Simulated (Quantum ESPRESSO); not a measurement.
# CdH2 (invented, CdI2 type): band edges, effective masses and transport, part 4 of 7

Wanted: the gap, valleys, effective masses and constant-relaxation-time transport of CdH2 (invented, CdI2 type).

Quantum ESPRESSO 7.5; DFT PBE, scalar-relativistic, plane waves, SG15 norm-conserving pseudopotentials.

So far, gap on the ground-state mesh (eV): step 2 (a first look on a coarse mesh) 1.66; step 3 (relaxation) 1.63. The relaxed cell has a = 3.170, c = 5.156 Å (conventional setting).

### Step 5. Bands over the whole zone

A mesh of 18×18×8 points at fixed density shows where the extrema lie and feeds the interpolation.

Contents of nscf.in:

```
 &control
  verbosity = 'high'
    calculation='nscf',
    prefix='x',
    outdir='./tmp',
    pseudo_dir='./pseudo',
 /
 &system
  nbnd = 20
    ibrav=0,
    nat=3,
    ntyp=2,
    ecutwfc=60.0,
    occupations='fixed',
 /
 &electrons
  diago_full_acc = .true.
  diago_thr_init = 1.0d-9
    conv_thr=1.0d-12,
    mixing_beta=0.7,
    electron_maxstep=100,
 /
ATOMIC_SPECIES
 Cd    112.4140  Cd.upf
 H       1.0080  H.upf
CELL_PARAMETERS angstrom
     3.169670941    0.000000000    0.000000000
    -1.584835470    2.745015557    0.000000000
     0.000000000    0.000000000    5.156278578
ATOMIC_POSITIONS crystal
 Cd     0.000000000   0.000000000   0.000000000
 H      0.333333333   0.666666667   0.197676118
 H      0.666666667   0.333333333   0.802323882
K_POINTS automatic
 18 18 8 0 0 0
```

Started as:

```
$ OMP_NUM_THREADS=1 mpirun -n 4 pw.x -nk 4 -in nscf.in > nscf.out
```

Output:

```text
[banner, memory and clock lines left out]
Program PWSCF v.7.5

     Atomic positions and unit cell read from directory:
     ./tmp/x.save/

     Message from routine setup:
     using ibrav=0 with symmetry is DISCOURAGED, use correct ibrav instead

     G-vector sticks info

     bravais-lattice index     =            0
     lattice parameter (alat)  =       5.9898  a.u.
     unit-cell volume          =     302.7554 (a.u.)^3
     number of atoms/cell      =            3
     number of atomic types    =            2
     number of electrons       =        22.00
     number of Kohn-Sham states=           20
     kinetic-energy cutoff     =      60.0000  Ry
     charge density cutoff     =     240.0000  Ry
     Exchange-correlation= PBE
                           (   1   4   3   4   0   0   0)

     celldm(1)=   5.989810  celldm(2)=   0.000000  celldm(3)=   0.000000
     celldm(4)=   0.000000  celldm(5)=   0.000000  celldm(6)=   0.000000

     crystal axes: (cart. coord. in units of alat)
               a(1) = (   1.000000   0.000000   0.000000 )
               a(2) = (  -0.500000   0.866025   0.000000 )
               a(3) = (   0.000000   0.000000   1.626755 )

     reciprocal axes: (cart. coord. in units 2 pi/alat)
               b(1) = (  1.000000  0.577350 -0.000000 )
               b(2) = (  0.000000  1.154701  0.000000 )
               b(3) = (  0.000000 -0.000000  0.614721 )

     PseudoPot. # 1 for Cd read from file:
     ./pseudo/Cd.upf
     Pseudo is Norm-conserving, Zval = 20.0
     Using radial grid of  602 points,  6 beta functions with:
                l(1) =   0
                l(2) =   0
                l(3) =   1
                l(4) =   1
                l(5) =   2
                l(6) =   2

     PseudoPot. # 2 for H  read from file:
     ./pseudo/H.upf
     Pseudo is Norm-conserving, Zval =  1.0
     Using radial grid of  602 points,  2 beta functions with:
                l(1) =   0
                l(2) =   0

     atomic species   valence    mass     pseudopotential
     Cd               20.00   112.41400     Cd( 1.00)
     H                 1.00     1.00800     H ( 1.00)

     12 Sym. Ops., with inversion, found

   Cartesian axes

     site n.     atom                  positions (alat units)
         1        Cd     tau(   1) = (   0.0000000   0.0000000   0.0000000  )
         2        H      tau(   2) = (  -0.0000000   0.5773503   0.3215706  )
         3        H      tau(   3) = (   0.5000000   0.2886751   1.3051845  )

   Crystallographic axes

     site n.     atom                  positions (cryst. coord.)
         1        Cd     tau(   1) = (  0.0000000  0.0000000  0.0000000  )
         2        H      tau(   2) = (  0.3333333  0.6666667  0.1976761  )
         3        H      tau(   3) = (  0.6666667  0.3333333  0.8023239  )

     number of k points=   266
                       cart. coord. in units 2pi/alat
        k(    1) = (   0.0000000   0.0000000   0.0000000), wk =   0.0007716
        k(    2) = (   0.0000000   0.0000000   0.0768401), wk =   0.0015432
        k(    3) = (   0.0000000   0.0000000   0.1536802), wk =   0.0015432
        k(    4) = (   0.0000000   0.0000000   0.2305202), wk =   0.0015432
        k(    5) = (   0.0000000   0.0000000  -0.3073603), wk =   0.0007716
        k(    6) = (   0.0000000   0.0641500   0.0000000), wk =   0.0046296
        [...]

                       cryst. coord.
        k(    1) = (   0.0000000   0.0000000   0.0000000), wk =   0.0007716
        k(    2) = (   0.0000000   0.0000000   0.1250000), wk =   0.0015432
        k(    3) = (   0.0000000   0.0000000   0.2500000), wk =   0.0015432
        k(    4) = (   0.0000000   0.0000000   0.3750000), wk =   0.0015432
        k(    5) = (   0.0000000   0.0000000  -0.5000000), wk =   0.0007716
        k(    6) = (   0.0000000   0.0555556   0.0000000), wk =   0.0046296
        [...]

     Dense  grid:    19027 G-vectors     FFT dimensions: (  30,  30,  50)

     Dynamical RAM for                 wfc:       0.73 MB

     Dynamical RAM for     wfc (w. buffer):       0.73 MB

     Dynamical RAM for           str. fact:       0.58 MB

     Dynamical RAM for           local pot:       0.00 MB

     Dynamical RAM for          nlocal pot:       0.80 MB

     Dynamical RAM for                qrad:       2.49 MB

     Dynamical RAM for          rho,v,vnew:       1.90 MB

     Dynamical RAM for           G-vectors:       1.23 MB

     Dynamical RAM for          h,s,v(r/c):       0.07 MB

     Dynamical RAM for          <psi|beta>:       0.01 MB

     Dynamical RAM for                 psi:       1.45 MB

     Dynamical RAM for                hpsi:       1.45 MB

     Dynamical RAM for      wfcinit/wfcrot:       1.46 MB

     The potential is recalculated from file :
     ./tmp/x.save/charge-density

     Starting wfcs are random

     Band Structure Calculation
     Davidson diagonalization with overlap

     Computing kpt #:     1  of    67 on this pool

     Computing kpt #:     2  of    67 on this pool

     Computing kpt #:     3  of    67 on this pool

     Computing kpt #:     4  of    67 on this pool

     Computing kpt #:     5  of    67 on this pool

     Computing kpt #:     6  of    67 on this pool

     Computing kpt #:     7  of    67 on this pool

     Computing kpt #:     8  of    67 on this pool

     Computing kpt #:     9  of    67 on this pool

     Computing kpt #:    10  of    67 on this pool

     Computing kpt #:    11  of    67 on this pool

     Computing kpt #:    12  of    67 on this pool

     Computing kpt #:    13  of    67 on this pool

     Computing kpt #:    14  of    67 on this pool

     Computing kpt #:    15  of    67 on this pool

     Computing kpt #:    16  of    67 on this pool

[...]
Computing kpt #:    60  of    67 on this pool

     Computing kpt #:    61  of    67 on this pool

     Computing kpt #:    62  of    67 on this pool

     Computing kpt #:    63  of    67 on this pool

     Computing kpt #:    64  of    67 on this pool

     Computing kpt #:    65  of    67 on this pool

     Computing kpt #:    66  of    67 on this pool

     Computing kpt #:    67  of    67 on this pool

     ethr =  1.00E-09,  avg # of iterations = 27.7

     End of band structure calculation

          k = 0.0000 0.0000 0.0000 (  2359 PWs)   bands (ev):

   -96.3789 -57.4162 -57.4162 -57.4148  -3.2449  -2.4769  -2.4769  -1.9727
    -1.9727  -1.5057   2.8196   9.9561  15.1299  15.9687  19.8027  19.8027
    22.0879  22.0879  23.6225  24.9131

          k = 0.0000 0.0000 0.0768 (  2382 PWs)   bands (ev):

   -96.3789 -57.4162 -57.4162 -57.4148  -3.2414  -2.4768  -2.4768  -1.9728
    -1.9728  -1.4774   2.6991  10.2197  15.0315  16.0421  19.8354  19.8354
    22.1327  22.1327  22.4416  24.5059

          k = 0.0000 0.0000 0.1537 (  2394 PWs)   bands (ev):

   -96.3789 -57.4162 -57.4162 -57.4148  -3.2333  -2.4768  -2.4768  -1.9732
    -1.9732  -1.4043   2.4204  10.9114  14.7292  16.2794  19.9175  19.9175
    20.6948  22.2591  22.2591  24.1009

          k = 0.0000 0.0000 0.2305 (  2412 PWs)   bands (ev):

   -96.3789 -57.4162 -57.4162 -57.4148  -3.2254  -2.4767  -2.4767  -1.9735
    -1.9735  -1.3235   2.1529  11.7782  14.2499  16.6904  19.2039  20.0043
    20.0043  22.4283  22.4283  23.8091

     [... levels at further points cut ...]
          k =-0.2778 0.5453-0.2305 (  2357 PWs)   bands (ev):

   -96.3772 -57.4349 -57.4305 -57.4120  -2.8834  -2.5895  -2.3783  -2.2049
    -1.9845   3.4478   4.6221   7.3500  10.4186  11.2969  12.1355  17.9935
    19.0396  20.9589  21.7538  22.8490

     highest occupied, lowest unoccupied level (ev):     5.2578    6.8923

     XML data file, pseudopotentials, collected wavefunctions
```

Elapsed: 27 s, on 4 MPI ranks of Arm Neoverse V1, shared host; peak memory 0.09 GiB.

Numbers from this step:

```
gap on the band mesh : 1.635 eV
```

### Step 6. Bands along a path

The levels are followed along a path through the zone.

A path through the symmetry points, for the eye.

bands.in, as its differences from nscf.in of step 5:

```diff
@@ -2,3 +2,3 @@
   verbosity = 'high'
-    calculation='nscf',
+    calculation='bands',
     prefix='x',
@@ -33,3 +33,12 @@
  H      0.666666667   0.333333333   0.802323882
-K_POINTS automatic
- 18 18 8 0 0 0
+K_POINTS crystal
+ 75
+   0.000000000  0.000000000  0.000000000 1
+   0.062500000  0.000000000  0.000000000 1
+   0.125000000  0.000000000  0.000000000 1
+   0.187500000  0.000000000  0.000000000 1
+   0.250000000  0.000000000  0.000000000 1
+   0.312500000  0.000000000  0.000000000 1
+   0.375000000  0.000000000  0.000000000 1
+   0.437500000  0.000000000  0.000000000 1
+      [... 67 more points cut here ...]
```

Started as:

```
$ OMP_NUM_THREADS=1 mpirun -n 4 pw.x -nk 4 -in bands.in > bands.out
```

Output:

```text
[banner, memory and clock lines left out]
Program PWSCF v.7.5

     Atomic positions and unit cell read from directory:
     ./tmp/x.save/

     Message from routine setup:
     using ibrav=0 with symmetry is DISCOURAGED, use correct ibrav instead

     G-vector sticks info

     bravais-lattice index     =            0
     lattice parameter (alat)  =       5.9898  a.u.
     unit-cell volume          =     302.7554 (a.u.)^3
     number of atoms/cell      =            3
     number of atomic types    =            2
     number of electrons       =        22.00
     number of Kohn-Sham states=           20
     kinetic-energy cutoff     =      60.0000  Ry
     charge density cutoff     =     240.0000  Ry
     Exchange-correlation= PBE
                           (   1   4   3   4   0   0   0)

     celldm(1)=   5.989810  celldm(2)=   0.000000  celldm(3)=   0.000000
     celldm(4)=   0.000000  celldm(5)=   0.000000  celldm(6)=   0.000000

     crystal axes: (cart. coord. in units of alat)
               a(1) = (   1.000000   0.000000   0.000000 )
               a(2) = (  -0.500000   0.866025   0.000000 )
               a(3) = (   0.000000   0.000000   1.626755 )

     reciprocal axes: (cart. coord. in units 2 pi/alat)
               b(1) = (  1.000000  0.577350 -0.000000 )
               b(2) = (  0.000000  1.154701  0.000000 )
               b(3) = (  0.000000 -0.000000  0.614721 )

     PseudoPot. # 1 for Cd read from file:
     ./pseudo/Cd.upf
     Pseudo is Norm-conserving, Zval = 20.0
     Using radial grid of  602 points,  6 beta functions with:
                l(1) =   0
                l(2) =   0
                l(3) =   1
                l(4) =   1
                l(5) =   2
                l(6) =   2

     PseudoPot. # 2 for H  read from file:
     ./pseudo/H.upf
     Pseudo is Norm-conserving, Zval =  1.0
     Using radial grid of  602 points,  2 beta functions with:
                l(1) =   0
                l(2) =   0

     atomic species   valence    mass     pseudopotential
     Cd               20.00   112.41400     Cd( 1.00)
     H                 1.00     1.00800     H ( 1.00)

     12 Sym. Ops., with inversion, found

   Cartesian axes

     site n.     atom                  positions (alat units)
         1        Cd     tau(   1) = (   0.0000000   0.0000000   0.0000000  )
         2        H      tau(   2) = (  -0.0000000   0.5773503   0.3215706  )
         3        H      tau(   3) = (   0.5000000   0.2886751   1.3051845  )

   Crystallographic axes

     site n.     atom                  positions (cryst. coord.)
         1        Cd     tau(   1) = (  0.0000000  0.0000000  0.0000000  )
         2        H      tau(   2) = (  0.3333333  0.6666667  0.1976761  )
         3        H      tau(   3) = (  0.6666667  0.3333333  0.8023239  )

     number of k points=    75
                       cart. coord. in units 2pi/alat
        k(    1) = (   0.0000000   0.0000000   0.0000000), wk =   0.0266667
        k(    2) = (   0.0625000   0.0360844   0.0000000), wk =   0.0266667
        k(    3) = (   0.1250000   0.0721688   0.0000000), wk =   0.0266667
        k(    4) = (   0.1875000   0.1082532   0.0000000), wk =   0.0266667
        k(    5) = (   0.2500000   0.1443376   0.0000000), wk =   0.0266667
        k(    6) = (   0.3125000   0.1804220   0.0000000), wk =   0.0266667
        [...]

                       cryst. coord.
        k(    1) = (   0.0000000   0.0000000   0.0000000), wk =   0.0266667
        k(    2) = (   0.0625000   0.0000000   0.0000000), wk =   0.0266667
        k(    3) = (   0.1250000   0.0000000   0.0000000), wk =   0.0266667
        k(    4) = (   0.1875000   0.0000000   0.0000000), wk =   0.0266667
        k(    5) = (   0.2500000   0.0000000   0.0000000), wk =   0.0266667
        k(    6) = (   0.3125000   0.0000000   0.0000000), wk =   0.0266667
        [...]

     Dense  grid:    19027 G-vectors     FFT dimensions: (  30,  30,  50)

     Dynamical RAM for                 wfc:       0.73 MB

     Dynamical RAM for     wfc (w. buffer):       0.73 MB

     Dynamical RAM for           str. fact:       0.58 MB

     Dynamical RAM for           local pot:       0.00 MB

     Dynamical RAM for          nlocal pot:       0.80 MB

     Dynamical RAM for                qrad:       2.49 MB

     Dynamical RAM for          rho,v,vnew:       1.90 MB

     Dynamical RAM for           G-vectors:       1.23 MB

     Dynamical RAM for          h,s,v(r/c):       0.07 MB

     Dynamical RAM for          <psi|beta>:       0.01 MB

     Dynamical RAM for                 psi:       1.45 MB

     Dynamical RAM for                hpsi:       1.45 MB

     Dynamical RAM for      wfcinit/wfcrot:       1.46 MB

     The potential is recalculated from file :
     ./tmp/x.save/charge-density

     Starting wfcs are random

     Band Structure Calculation
     Davidson diagonalization with overlap

     Computing kpt #:     1  of    19 on this pool

     Computing kpt #:     2  of    19 on this pool

     Computing kpt #:     3  of    19 on this pool

     Computing kpt #:     4  of    19 on this pool

     Computing kpt #:     5  of    19 on this pool

     Computing kpt #:     6  of    19 on this pool

     Computing kpt #:     7  of    19 on this pool

     Computing kpt #:     8  of    19 on this pool

     Computing kpt #:     9  of    19 on this pool

     Computing kpt #:    10  of    19 on this pool

     Computing kpt #:    11  of    19 on this pool

     Computing kpt #:    12  of    19 on this pool

     Computing kpt #:    13  of    19 on this pool

     Computing kpt #:    14  of    19 on this pool

     Computing kpt #:    15  of    19 on this pool

     Computing kpt #:    16  of    19 on this pool

     Computing kpt #:    17  of    19 on this pool

     Computing kpt #:    18  of    19 on this pool

     Computing kpt #:    19  of    19 on this pool

     ethr =  1.00E-09,  avg # of iterations = 29.0

     End of band structure calculation

          k = 0.0000 0.0000 0.0000 (  2359 PWs)   bands (ev):

   -96.3789 -57.4162 -57.4162 -57.4148  -3.2449  -2.4769  -2.4769  -1.9727
    -1.9727  -1.5057   2.8196   9.9561  15.1299  15.9687  19.8027  19.8027
    22.0879  22.0879  23.6225  24.9131

          k = 0.0625 0.0361 0.0000 (  2365 PWs)   bands (ev):

   -96.3788 -57.4171 -57.4164 -57.4147  -3.1872  -2.4989  -2.4510  -2.0123
    -1.9771  -1.4713   2.9339  10.0193  14.9566  15.5928  19.2083  19.2431
    22.7149  22.7271  23.7676  24.2101

          k = 0.1250 0.0722 0.0000 (  2377 PWs)   bands (ev):

   -96.3787 -57.4196 -57.4171 -57.4144  -3.0392  -2.5521  -2.3764  -2.1130
    -1.9895  -1.3573   3.2556  10.2083  14.1714  14.8616  18.1683  18.5173
    22.6104  23.3648  23.5884  24.4777

          k = 0.1875 0.1083 0.0000 (  2383 PWs)   bands (ev):

   -96.3784 -57.4235 -57.4181 -57.4140  -2.9236  -2.5510  -2.2629  -2.2339
    -2.0076  -1.1297   3.7314  10.5193  12.7165  14.2180  17.1356  17.9859
    21.2819  22.6389  23.6494  24.4108

     [... levels at further points cut ...]
          k = 0.3333 0.5774 0.0000 (  2400 PWs)   bands (ev):

   -96.3772 -57.4329 -57.4329 -57.4120  -2.7369  -2.7369  -2.2873  -2.2873
    -2.0077   4.0577   4.0577   6.8923  12.0436  12.0436  12.5944  15.9233
    15.9233  17.3174  25.8183  25.8183

     XML data file, pseudopotentials, collected wavefunctions
```

It took 8.5 s on 4 MPI ranks; peak memory 0.09 GiB.

Electronic bands along the path, in eV, zero at the Fermi or highest occupied level of the dense run; v1 is the highest filled band, c1 the lowest empty one:

```
    point     v2     v1    c1    c2     c3     c4
        Γ  -6.76  -2.44  4.70  9.87  10.71  14.54
        M  -3.48  -0.92  3.66  4.87   8.62   9.13
        K  -1.20  -1.20  1.64  6.79   6.79   7.34
        Γ  -6.76  -2.44  4.70  9.87  10.71  14.54
        A  -6.54  -3.21  7.03  8.64  11.78  13.21
        L  -3.35  -0.78  3.09  3.71   9.33  10.33
        H  -1.10  -1.10  1.92  5.79   5.79   5.81
        A  -6.54  -3.21  7.03  8.64  11.78  13.21
jump to L  -3.35  -0.78  3.09  3.71   9.33  10.33
        M  -3.48  -0.92  3.66  4.87   8.62   9.13
jump to H  -1.10  -1.10  1.92  5.79   5.79   5.81
        K  -1.20  -1.20  1.64  6.79   6.79   7.34
```

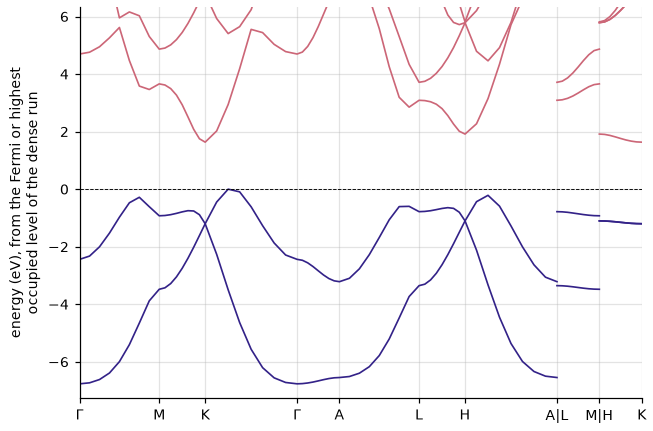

Electronic bands along the path; lines of filled and empty bands in two colours.

The path shows an indirect gap of 1.63 eV (valence top between K and Γ, conduction bottom at K). The least direct gap is 2.47 eV.

(Part 4 of 7 ends here.)

[Launcher and loader lines and one remark on files are left out of these logs.]

[Logs are printed without paths, hosts, clocks, repeated set-up lines and the standing remarks that a program may print on its own settings, such as how far it seeks lower states.]

[Hosts, paths, dates, database ids (printed as entryN), source tags and the programs' standing remarks are cut or masked in the printed files.]
